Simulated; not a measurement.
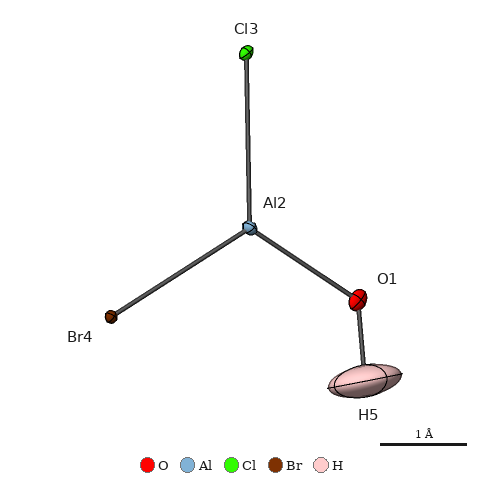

Displacement ellipsoids at the 50 % level, enlarged 1.5 times, from the internal vibrations of the free molecule (harmonic, no overall translation or rotation; no half-axis is drawn under 0.075 Å). Vibrations computed with RKS PBE0-D4/def2-TZVP. Temperature: 0 K (zero-point motion alone).

### Which atom moves most?

H5, with U_eq = 0.0282 Å².

### Does H5 move more along its bond or across it?

Across it: the root-mean-square amplitude is 0.083 Å along the bond and up to 0.210 Å across, since bending and torsion are softer than stretching.

Give the displacement parameters, one line for each set of equivalent atoms.

```csv
atom,U_eq (Å²),rms amplitudes (Å)
O1,0.0022,"0.032, 0.046, 0.061"
Al2,0.0016,"0.032, 0.039, 0.046"
Cl3,0.00093,"0.011, 0.027, 0.044"
Br4,0.00024,"0.005, 0.014, 0.022"
H5,0.0282,"0.080, 0.184, 0.210"
```

Run time: a run of the PBE0-D4/def2-TZVP vibrational analysis behind this (5 atoms in its input) took 2.7 min on 2 threads (processor not recorded). The program was a development build.
